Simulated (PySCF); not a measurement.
Excited-state calculation of C6H12O2

C6H12O2 (tert-butyl acetate), computed with TDDFT PBE0/def2-SVPD, vertical, gas phase, core orbitals frozen in the response (PySCF 2.14.0).

The geometry comes from this level: GFN2-xTB.

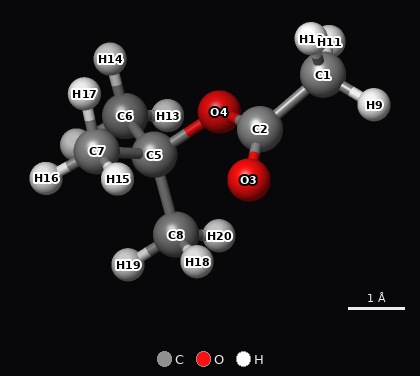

Figure 1. The structure as given in the input (ball-and-stick view, seen at a tilt; atoms are numbered from 1 in the order of the input).

Key numbers

| quantity | value |
| --- | --- |
| outcome | converged |
| total energy | −385.633128 hartree |
| HOMO | −7.74 eV |
| LUMO | 0.35 eV |
| dipole moment | 2.00 D |
| mean polarisability | 79.81 a.u. |
| lowest singlet excitation | 5.82 eV |
| hardware | 1 CPU thread, shared host |
| wall time | 56 s |
| peak memory | 1 GiB |

Input file
```
{"job": {"kind": "uv", "xc": "PBE0", "basis": "def2-SVPD", "nstates": 6, "ntriplets": 2}, "charge": 0, "multiplicity": 1}
C      2.963360     0.041830    -0.331013
C      1.589815    -0.471254     0.034946
O      1.394476    -1.494993     0.637464
O      0.655961     0.371828    -0.394791
C     -0.755765     0.133211    -0.154865
C     -1.453228     1.329872    -0.802427
C     -1.034262     0.099305     1.347405
C     -1.190310    -1.168759    -0.826346
H      3.557041    -0.774064    -0.734340
H      3.450959     0.400415     0.573281
H      2.886276     0.852078    -1.048619
H     -2.529845     1.232349    -0.699356
H     -1.200596     1.382972    -1.858150
H     -1.133309     2.251770    -0.324228
H     -0.542500    -0.755279     1.803625
H     -2.104048     0.023736     1.520065
H     -0.665607     1.009578     1.815852
H     -0.688181    -2.015826    -0.367354
H     -2.264109    -1.293737    -0.718618
H     -0.941277    -1.144354    -1.885263
```

The first line tells a small driver script what to run in PySCF; the rest is the geometry in Å.

Launch command:
```bash
OMP_NUM_THREADS=1 python <driver script> task.json out
```

What the program printed
```
coarse grid: 16128 points
cycle   1  E = -385.3950769694  dE =  9.332e-01  |g| = 9.052e-01  |ddm| = 1.222e+01
cycle   2  E = -385.1062451454  dE =  2.888e-01  |g| = 1.539e+00  |ddm| = 3.711e+00
cycle   3  E = -385.5471090654  dE = -4.409e-01  |g| = 2.842e-01  |ddm| = 2.068e+00
cycle   4  E = -385.5628510073  dE = -1.574e-02  |g| = 7.301e-02  |ddm| = 5.320e-01
cycle   5  E = -385.5636104960  dE = -7.595e-04  |g| = 3.188e-02  |ddm| = 1.246e-01
cycle   6  E = -385.5638217882  dE = -2.113e-04  |g| = 3.336e-03  |ddm| = 8.602e-02
cycle   7  E = -385.5638240438  dE = -2.256e-06  |g| = 8.838e-04  |ddm| = 9.718e-03
final grid: 154128 points
cycle   8  E = -385.6330924192  dE = -5.154e-05  |g| = 1.301e-02  |ddm| = 3.808e-01
cycle   9  E = -385.6330560242  dE =  3.640e-05  |g| = 1.903e-02  |ddm| = 1.053e-01
cycle  10  E = -385.6331269656  dE = -7.094e-05  |g| = 2.073e-03  |ddm| = 3.856e-02
cycle  11  E = -385.6331277853  dE = -8.197e-07  |g| = 5.098e-04  |ddm| = 3.847e-03
cycle  12  E = -385.6331278258  dE = -4.056e-08  |g| = 2.198e-04  |ddm| = 1.069e-03
cycle  13  E = -385.6331278353  dE = -9.515e-09  |g| = 4.075e-05  |ddm| = 8.284e-04
cycle  14  E = -385.6331278357  dE = -3.688e-10  |g| = 1.270e-05  |ddm| = 1.496e-04
```

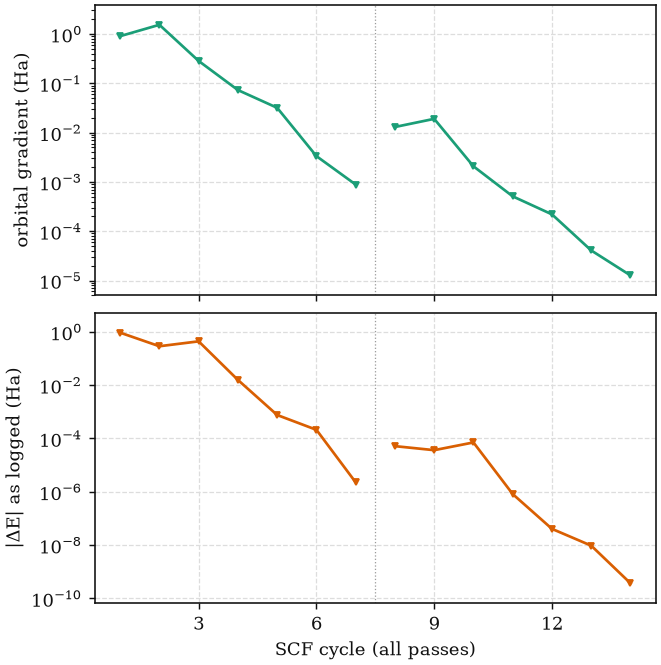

Figure 2. Convergence of the self-consistent field: orbital gradient and size of the energy change against the SCF cycle. The dotted line marks the change from a coarse to the final integration grid. The first 7 cycles use a coarse grid, the final grid takes over at cycle 8, and the field converges after 14 cycles in all.

```
converged SCF energy = -385.6331278357

Static polarisability (au): isotropic 79.815, principal 71.350 77.803 90.292

Singlet excitations
state   eV       nm        f      main configurations
  1   5.8237    212.9   0.00073   H->L 0.97
  2   7.2863    170.2   0.03252   H->L+1 0.93
  3   7.9047    156.8   0.08493   H-1->L 0.77, H->L+2 0.18
  4   8.0843    153.4   0.02860   H->L+2 0.73, H-1->L 0.16
  5   8.1293    152.5   0.01401   H-1->L+1 0.96
  6   8.2371    150.5   0.00092   H-2->L 0.82, H-4->L 0.14

Triplet excitations (Tamm-Dancoff, eV): 5.3216 6.1160
```

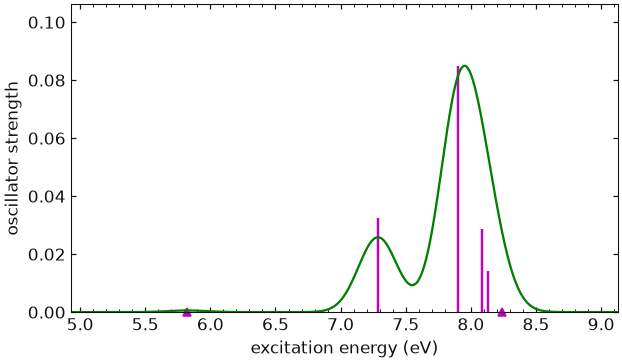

Figure 3. Computed excitations as sticks (degenerate states added up, dark ones marked on the axis), with a Gaussian envelope of 0.35 eV full width at half maximum, scaled to the tallest. Of the 6 states the lowest lies at 5.82 eV (f = 0.001); the strongest line is at 7.90 eV, or 157 nm (f = 0.085).

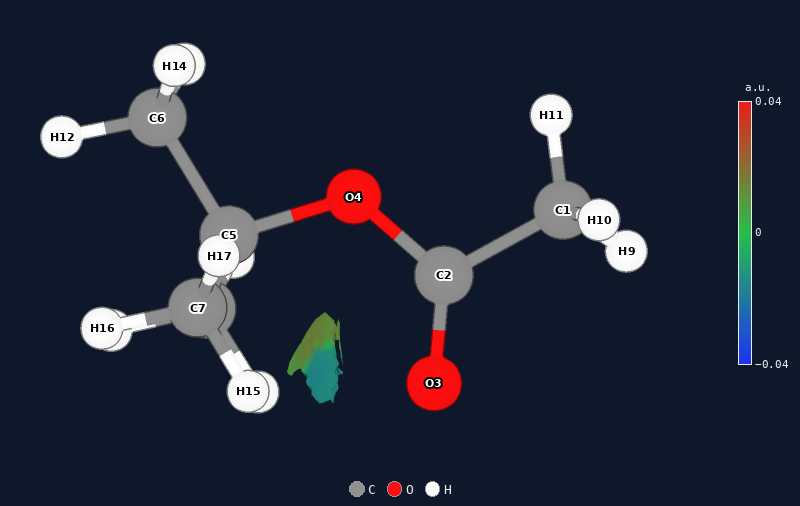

Figure 4. Non-covalent interaction (NCI) plot: the surface where the reduced density gradient is 0.4, for densities under 0.05 a.u., coloured by sign(λ₂)ρ; seen face on.

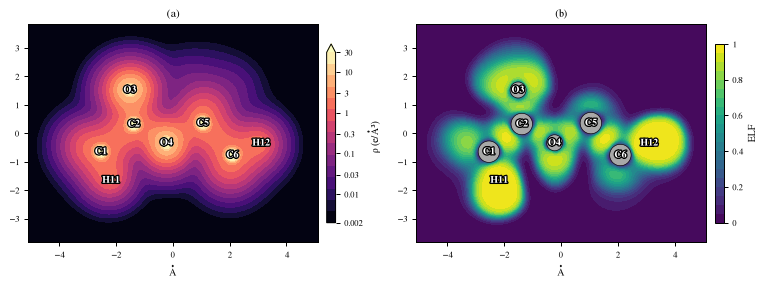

Figure 5. (a) electron density; (b) electron localisation function on the plane of atoms O4, C5 and C6. Grey discs, where drawn, cover atomic cores. C–O (1.20 Å): ρ at the midpoint is about 3.4 e/Å³; the ELF peaks at about 0.85 between the atoms; a double or triple bond.

Hardware: one thread of Arm Neoverse V2. The machine was shared with other jobs.
